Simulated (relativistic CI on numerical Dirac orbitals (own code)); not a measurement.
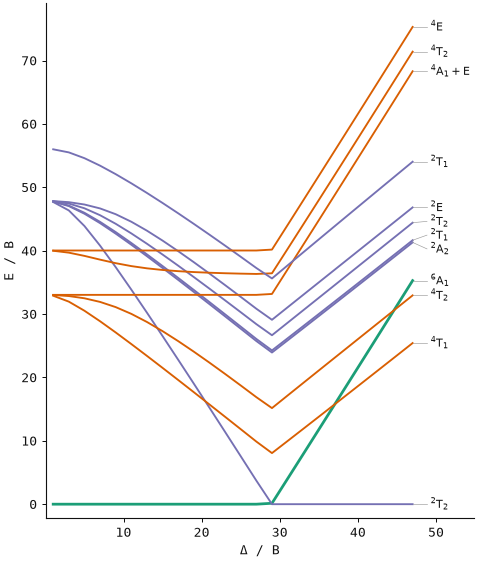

Energies of the terms of d⁵ in an octahedral field as Δ is swept, with B = 1,040 cm⁻¹, C = 4,790 cm⁻¹. Parametric ligand-field model of a d shell (Racah B and C, crystal field, no spin-orbit coupling), computed by exact diagonalisation. Parity subscripts are left off.

Where does the ground state change, and which bands are spin-allowed?

Answer. The ground state changes: ⁶A₁ from Δ/B = 1.00, then ²T₂ from Δ/B = 29.0. This is a change of spin, from S = 2.5 to S = 0.5, between Δ/B = 27.0 and Δ/B = 29.0. At Δ/B = 45.0 the lowest spin-allowed transitions from ²T₂ go to ²A₂ at 40,900 cm⁻¹ (244 nm), ²T₁ at 41,300 cm⁻¹ (242 nm) and ²T₂ at 44,100 cm⁻¹ (227 nm).
